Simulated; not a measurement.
## Geometry relaxation of AlH7C2 (part 1 of 3)

System: AlH7C2 (molecule in a box, 10 atoms in the cell).
Method: DFT PBE, scalar-relativistic, plane waves, PAW, no spin polarisation.

It belongs to a series of runs on one base structure; here: gas reference in a box. Figures and captions count atoms from 1; the log counts them from 0 in places.

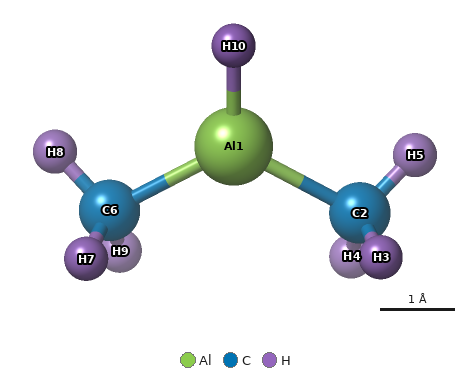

The starting structure (ball-and-stick view of the molecule without its box, seen at a tilt; atoms are numbered from 1 in the order of the input). Bond lengths as drawn: Al–C 1.97 to 1.99 Å, Al–H 1.55 Å and C–H 1.06 to 1.10 Å.

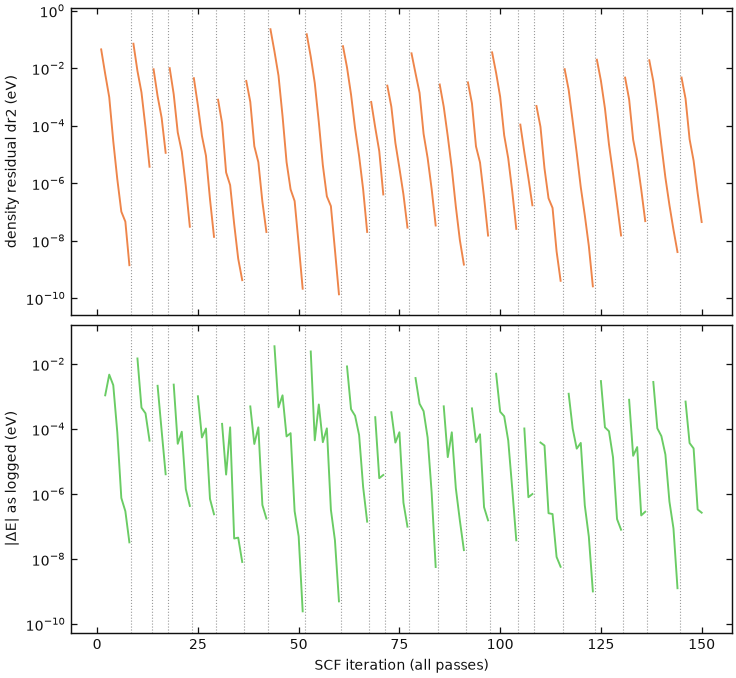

Convergence of the self-consistent field: density residual dr2 and size of the energy change against the SCF iteration. The dotted lines part the SCF passes of the relaxation: geometry steps, rejected trials and re-solves on a re-selected basis. The 23 passes take 4 to 9 iterations each, 150 in all.

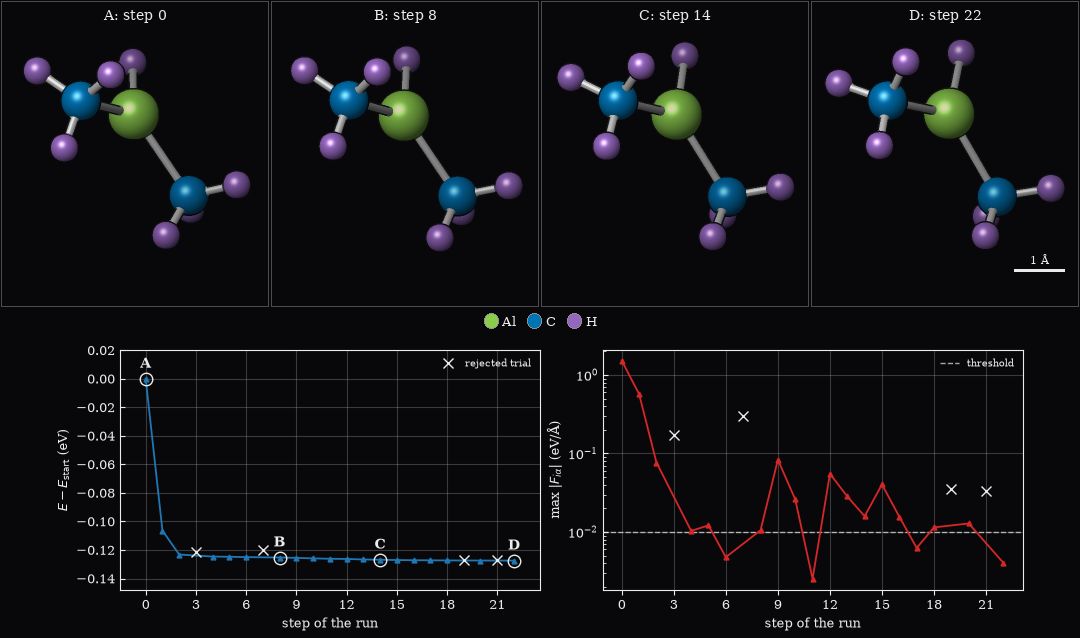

Frames of the relaxation (ball-and-stick view of the molecule without its box, seen at a tilt) above the curves, on which the letters mark them (the first geometry is step 0 here and step 1 in the log).

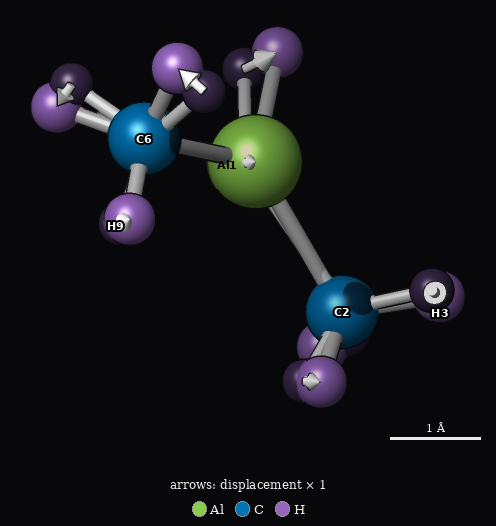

Start (faint) and end (solid) with the displacements as white arrows, at true length (ball-and-stick view of the molecule without its box, seen at a tilt). The two geometries are laid on each other by the best rigid fit. H10 moves most after the best rigid fit: 0.48 Å. By element the largest moves are H 0.48 Å, Al 0.15 Å, C 0.07 Å. Among the contacts that change: Al1–H10 1.554 → 1.604 Å, C2–H3 1.057 → 1.102 Å, Al1–C2 1.986 → 1.963 Å, C2–H4 1.083 → 1.098 Å. Among the angles that change: H3–C2–H5 111.2° → 105.8°, C2–Al1–C6 118.8° → 123.3°, Al1–C2–H4 109.6° → 113.7°. The energy falls by 0.127 eV in 22 geometry steps. Largest force component: 1.5 eV/Å at the start, 0.004 eV/Å at the end. The line search rejected the trial steps at points 3, 7, 19, 21 (counted from 0) and went back. (Atoms are counted from 1 in the order of the input.)

These pictures come from the run below.

### Input file
```yaml
crystal:
  lattice:
    - [14.5126717034, 0.0, 0.0]
    - [0.0, 15.8947991012, 0.0]
    - [0.0, 0.0, 15.0]
  atoms:
    - { symbol: Al, position: [0.5139145296, 0.4997945598, 0.51621315] }
    - { symbol: C, position: [0.4445287431, 0.6075110292, 0.5150309054] }
    - { symbol: H, position: [0.4351963957, 0.6267483867, 0.448216126] }
    - { symbol: H, position: [0.3789791509, 0.5992162146, 0.5484211442] }
    - { symbol: H, position: [0.4853462689, 0.6539748653, 0.5527255504] }
    - { symbol: C, position: [0.444510192, 0.3932838259, 0.5159800256] }
    - { symbol: H, position: [0.4315413433, 0.374803995, 0.4472744496] }
    - { symbol: H, position: [0.487530451, 0.3460251347, 0.5499231293] }
    - { symbol: H, position: [0.3810159818, 0.401044971, 0.5520895779] }
    - { symbol: H, position: [0.6210208491, 0.5000109, 0.5169188348] }
  symmetry: { detect: false }
basis:
  ecutwfc: 420
kpoints:
  mp_grid: { grid: [1, 1, 1] }
hamiltonian:
  xc: pbe
scf:
  occupations: { method: gaussian, width: 0.005 }
output:
  forces: true
  eigenvalues: true
relax:
  adjacent_minimum: "off"
  f_tol: 0.01
  max_steps: 120
```

Launched with:
```bash
dft run input.yaml --threads 4 --pin off --max-ram 11264MiB --backend cpu --events-out ev --progress --plain --runs-dir out
```

### The program's output
```
Engine: dft, x86_64-unknown-linux-gnu
Pseudopotentials: kind: paw
Pseudopotential: Al, paw, valence charge 3, recommended cutoff 420 eV (normal), Al.paw
Pseudopotential: C, paw, valence charge 4, recommended cutoff 420 eV (normal), C.paw
Pseudopotential: H, paw, valence charge 1, recommended cutoff 420 eV (normal), H.paw
Functional definition: PBE
  parameter kappa = 0.804
  parameter beta = 0.06672455060314922
  exchange = pbe_x(kappa = kappa, mu = beta*pi^2/3)
  correlation = pbe_c(beta = beta)
Crystal: 10 atoms, lattice volume = 3460.140 Å³
Basis set: ecut = 420 eV, 67631 PW (Γ), exchange–correlation on 200×216×216 points (8 copies of the dense FFT grid, shifted against one another)
Bands: 19, of which v1, the nominal top of the filled ones, is band 9 counted from 1 (8 counted from 0)
Symmetry: 1 space group operations
k-points: 1
Non-local potential: Al, projectors of the file, l = 0: 2, l = 1: 2, l = 2: 1
Non-local potential: C, projectors of the file, l = 0: 2, l = 1: 2, l = 2: 1
Non-local potential: H, projectors of the file, l = 0: 2, l = 1: 1
PAW form: soft (Blöchl's): semilocal exchange-correlation on the pseudo side does not see the compensation charge
PAW one-centre angular grid: Al, 110 points (default); XC on 64 Gauss nodes
PAW one-centre angular grid: C, 110 points (default); XC on 64 Gauss nodes
PAW one-centre angular grid: H, 110 points (default); XC on 64 Gauss nodes
Initial density: superposition of atomic densities (neutral atoms: chi_scale 0, normalization atom), corrected by the library's trained network
Initial wavefunctions: pseudopotential atomic-orbital guess
Functional: x = pbe(κ = 0.804, μ = 0.2195149727645171), c = pbe(β = 0.06672455060314922)
SCF iter   1: F=—  HF=-1151.007308 eV  |F-HF|=—  |Δ(HF+E_count)|=         —  Δρ=7.35e-4  dr2=4.58e-2  ethr=1.77e-3  ⟨swp⟩=11.0  Hψ=177  notcnv=0  defer=1
preconditioner: auto → Resta (q_TF=auto, 1.136 Å⁻¹)  ε∞=1.1  [insulator: Δε(μ)=4.600 eV  Ē_g=8.713 eV  σ=0.005 eV  W_gap=1.00  n_scr=80 (ndim 8)  ℏωp=2.4 eV  f_vac=0.882  D(μ)=0.00/eV (n_scr^D=0)  ε∞_Penn≈1.1  vacuum switching on, ρ_ref=5.5e-3 e/Å³]
SCF iter   2: F=—  HF=-1151.006203 eV  |F-HF|=—  |Δ(HF+E_count)|=   1.11e-3  Δρ=3.42e-4  dr2=6.41e-3  ethr=2.54e-4  ⟨swp⟩=3.0  Hψ=47  notcnv=0  defer=2
SCF iter   3: F=—  HF=-1151.011018 eV  |F-HF|=—  |Δ(HF+E_count)|=   4.81e-3  Δρ=1.06e-4  dr2=9.96e-4  ethr=3.56e-5  ⟨swp⟩=7.0  Hψ=50  notcnv=0  defer=2
SCF iter   4: F=—  HF=-1151.013296 eV  |F-HF|=—  |Δ(HF+E_count)|=   2.28e-3  Δρ=2.54e-5  dr2=2.94e-5  ethr=5.53e-6  ⟨swp⟩=8.0  Hψ=70  notcnv=0  defer=2
iter 5 did not close the SCF: its close was put off for the readings that it lacked (scf_convergence_deferred on its scf_iter line)
SCF iter   5: F=-1151.013376 eV  HF=-1151.013377 eV  |F-HF|=4.14e-7  |Δ(HF+E_count)|=   8.08e-5  Δρ=5.73e-6  dr2=1.41e-6  ethr=1.63e-7  ⟨swp⟩=8.0  Hψ=68  notcnv=0  defer=2
iter 6 did not close the SCF: its close was put off until two iterations running show no level that it waits for move by more than its bar (scf_convergence_deferred on its scf_iter line)
SCF iter   6: F=-1151.013378 eV  HF=-1151.013377 eV  |F-HF|=3.16e-7  |Δ(HF+E_count)|=   7.70e-7  Δρ=1.90e-6  dr2=1.05e-7  ethr=7.84e-9  ⟨swp⟩=24.0  Hψ=185  notcnv=0
iter 7 did not close the SCF: its close was put off until two iterations running show no level that it waits for move by more than its bar (scf_convergence_deferred on its scf_iter line)
SCF iter   7: F=-1151.013378 eV  HF=-1151.013378 eV  |F-HF|=3.14e-8  |Δ(HF+E_count)|=   3.02e-7  Δρ=9.90e-7  dr2=4.69e-8  ethr=5.85e-10  ⟨swp⟩=10.0  Hψ=123  notcnv=0
SCF iter   8: F=-1151.013378 eV  HF=-1151.013378 eV  |F-HF|=2.16e-8  |Δ(HF+E_count)|=   3.32e-8  Δρ=2.01e-7  dr2=1.44e-9  ethr=2.61e-10  ⟨swp⟩=9.0  Hψ=111  notcnv=0
SCF 1 converged in 8 iterations: F = -1151.013378 eV  dr2 = 1.44e-9
  greatest PAW one-centre occupation: 0.653 electrons in one spin orbital (limit 2), on the C atom at site 1 (counted from 0), in its partial waves of l = 0
relax step   1: F+E_penalty+E_count = -1151.01337774 eV  Δ(F+E_penalty+E_count) = +0.000e0 eV  max|allowed force component| = 1.523e0 eV/Å  Δτ_max = 0.0000 Å  (8 SCF iters, dr2 threshold 2.50e-6 eV, accepted)
Initial density: handed on by an earlier stage of this run
Initial wavefunctions: those handed on with the density
iter 1 solved again at ethr=3.79e-4 eV; its pass at ethr=3.10e-3 eV (dr2=6.82e-2 eV) is discarded
SCF iter   1: F=—  HF=-1151.134020 eV  |F-HF|=—  |Δ(HF+E_count)|=         —  Δρ=1.75e-3  dr2=7.21e-2  ethr=3.79e-4  ⟨swp⟩=1.0  Hψ=77  notcnv=0  defer=6
preconditioner: auto → Resta (q_TF=auto, 1.136 Å⁻¹)  ε∞=1.1  [insulator: Δε(μ)=4.662 eV  Ē_g=8.526 eV  σ=0.005 eV  W_gap=1.00  n_scr=80 (ndim 8)  ℏωp=2.4 eV  f_vac=0.924  D(μ)=0.00/eV (n_scr^D=0)  ε∞_Penn≈1.1  vacuum switching on, ρ_ref=5.3e-3 e/Å³]
SCF iter   2: F=—  HF=-1151.118937 eV  |F-HF|=—  |Δ(HF+E_count)|=   1.51e-2  Δρ=7.25e-4  dr2=8.16e-3  ethr=3.79e-4  ⟨swp⟩=2.0  Hψ=22  notcnv=0  defer=6
SCF iter   3: F=—  HF=-1151.119401 eV  |F-HF|=—  |Δ(HF+E_count)|=   4.64e-4  Δρ=3.27e-4  dr2=1.46e-3  ethr=4.54e-5  ⟨swp⟩=3.0  Hψ=33  notcnv=0  defer=6
SCF iter   4: F=—  HF=-1151.119711 eV  |F-HF|=—  |Δ(HF+E_count)|=   3.10e-4  Δρ=7.78e-5  dr2=8.75e-5  ethr=8.14e-6  ⟨swp⟩=5.0  Hψ=27  notcnv=0  defer=6
SCF iter   5: F=-1151.119755 eV  HF=-1151.119756 eV  |F-HF|=3.32e-7  |Δ(HF+E_count)|=   4.48e-5  Δρ=1.15e-5  dr2=3.81e-6  ethr=4.86e-7  ⟨swp⟩=21.0  Hψ=180  notcnv=0
SCF 2 converged in 5 iterations: F = -1151.119755 eV  dr2 = 3.81e-6
[... from here on the iterations of each SCF are left out, up to the last one ...]
relax step   2: F+E_penalty+E_count = -1151.11975519 eV  Δ(F+E_penalty+E_count) = -1.064e-1 eV  max|allowed force component| = 5.708e-1 eV/Å  Δτ_max = 0.0713 Å  (5 SCF iters, dr2 threshold 1.00e-4 eV, accepted)
preconditioner: auto → Resta (q_TF=auto, 1.136 Å⁻¹)  ε∞=1.1  [insulator: Δε(μ)=4.811 eV  Ē_g=8.565 eV  σ=0.005 eV  W_gap=1.00  n_scr=80 (ndim 8)  ℏωp=2.4 eV  f_vac=0.924  D(μ)=0.00/eV (n_scr^D=0)  ε∞_Penn≈1.1  vacuum switching on, ρ_ref=5.3e-3 e/Å³]
SCF 3 converged in 4 iterations: F = -1151.136534 eV  dr2 = 1.16e-5
relax step   3: F+E_penalty+E_count = -1151.13653415 eV  Δ(F+E_penalty+E_count) = -1.678e-2 eV  max|allowed force component| = 7.671e-2 eV/Å  Δτ_max = 0.0349 Å  (4 SCF iters, dr2 threshold 2.04e-5 eV, accepted)
preconditioner: auto → Resta (q_TF=auto, 1.136 Å⁻¹)  ε∞=1.1  [insulator: Δε(μ)=4.886 eV  Ē_g=8.614 eV  σ=0.005 eV  W_gap=1.00  n_scr=80 (ndim 8)  ℏωp=2.4 eV  f_vac=0.924  D(μ)=0.00/eV (n_scr^D=0)  ε∞_Penn≈1.1  vacuum switching on, ρ_ref=5.4e-3 e/Å³]
SCF 4 converged in 6 iterations: F = -1151.134944 eV  dr2 = 3.13e-8
relax step   4: F+E_penalty+E_count = -1151.13494367 eV  Δ(F+E_penalty+E_count) = +1.590e-3 eV  max|allowed force component| = 1.717e-1 eV/Å  Δτ_max = 0.0317 Å  (6 SCF iters, dr2 threshold 3.68e-7 eV, rejected (line search))
preconditioner: auto → Resta (q_TF=auto, 1.136 Å⁻¹)  ε∞=1.1  [insulator: Δε(μ)=4.862 eV  Ē_g=8.611 eV  σ=0.005 eV  W_gap=1.00  n_scr=80 (ndim 8)  ℏωp=2.4 eV  f_vac=0.924  D(μ)=0.00/eV (n_scr^D=0)  ε∞_Penn≈1.1  vacuum switching on, ρ_ref=5.4e-3 e/Å³]
SCF 5 converged in 6 iterations: F = -1151.137967 eV  dr2 = 1.39e-8
relax step   5: F+E_penalty+E_count = -1151.13796741 eV  Δ(F+E_penalty+E_count) = -1.433e-3 eV  max|allowed force component| = 1.032e-2 eV/Å  Δτ_max = 0.0158 Å  (6 SCF iters, accepted)
preconditioner: auto → Resta (q_TF=auto, 1.136 Å⁻¹)  ε∞=1.1  [insulator: Δε(μ)=4.851 eV  Ē_g=8.616 eV  σ=0.005 eV  W_gap=1.00  n_scr=80 (ndim 8)  ℏωp=2.4 eV  f_vac=0.924  D(μ)=0.00/eV (n_scr^D=0)  ε∞_Penn≈1.1  vacuum switching on, ρ_ref=5.4e-3 e/Å³]
SCF 6 converged in 7 iterations: F = -1151.138108 eV  dr2 = 4.34e-10
relax step   6: F+E_penalty+E_count = -1151.13810781 eV  Δ(F+E_penalty+E_count) = -1.404e-4 eV  max|allowed force component| = 1.213e-2 eV/Å  Δτ_max = 0.0129 Å  (7 SCF iters, accepted)
preconditioner: auto → Resta (q_TF=auto, 1.136 Å⁻¹)  ε∞=1.1  [insulator: Δε(μ)=4.854 eV  Ē_g=8.605 eV  σ=0.005 eV  W_gap=1.00  n_scr=80 (ndim 8)  ℏωp=2.4 eV  f_vac=0.924  D(μ)=0.00/eV (n_scr^D=0)  ε∞_Penn≈1.1  vacuum switching on, ρ_ref=5.4e-3 e/Å³]
SCF 7 converged in 6 iterations: F = -1151.138340 eV  dr2 = 2.05e-8
relax step   7: F+E_penalty+E_count = -1151.13833981 eV  Δ(F+E_penalty+E_count) = -2.320e-4 eV  max|allowed force component| = 4.775e-3 eV/Å  Δτ_max = 0.0236 Å  (6 SCF iters, accepted)
preconditioner: auto → Resta (q_TF=auto, 1.136 Å⁻¹)  ε∞=1.1  [insulator: Δε(μ)=4.828 eV  Ē_g=8.523 eV  σ=0.005 eV  W_gap=1.00  n_scr=80 (ndim 8)  ℏωp=2.4 eV  f_vac=0.925  D(μ)=0.00/eV (n_scr^D=0)  ε∞_Penn≈1.1  vacuum switching on, ρ_ref=5.3e-3 e/Å³]
SCF 8 converged in 9 iterations: F = -1151.133380 eV  dr2 = 2.19e-10
relax step   8: F+E_penalty+E_count = -1151.13337975 eV  Δ(F+E_penalty+E_count) = +4.960e-3 eV  max|allowed force component| = 3.040e-1 eV/Å  Δτ_max = 0.1908 Å  (9 SCF iters, rejected (line search))
preconditioner: auto → Resta (q_TF=auto, 1.136 Å⁻¹)  ε∞=1.1  [insulator: Δε(μ)=4.882 eV  Ē_g=8.620 eV  σ=0.005 eV  W_gap=1.00  n_scr=80 (ndim 8)  ℏωp=2.4 eV  f_vac=0.925  D(μ)=0.00/eV (n_scr^D=0)  ε∞_Penn≈1.1  vacuum switching on, ρ_ref=5.4e-3 e/Å³]
SCF 9 converged in 9 iterations: F = -1151.138631 eV  dr2 = 1.40e-10
relax step   9: F+E_penalty+E_count = -1151.13863146 eV  Δ(F+E_penalty+E_count) = -2.916e-4 eV  max|allowed force component| = 1.051e-2 eV/Å  Δτ_max = 0.0347 Å  (9 SCF iters, accepted)
preconditioner: auto → Resta (q_TF=auto, 1.136 Å⁻¹)  ε∞=1.1  [insulator: Δε(μ)=4.853 eV  Ē_g=8.571 eV  σ=0.005 eV  W_gap=1.00  n_scr=80 (ndim 8)  ℏωp=2.4 eV  f_vac=0.924  D(μ)=0.00/eV (n_scr^D=0)  ε∞_Penn≈1.1  vacuum switching on, ρ_ref=5.3e-3 e/Å³]
SCF 10 converged in 7 iterations: F = -1151.138889 eV  dr2 = 2.06e-8
```

Run time: the PBE relaxation behind this (10 atoms in its input) took 2.4 min of wall time on 4 threads of Intel Xeon Platinum 8259CL (Skylake/Cascade Lake). The host was shared with other jobs. The program was a development build.
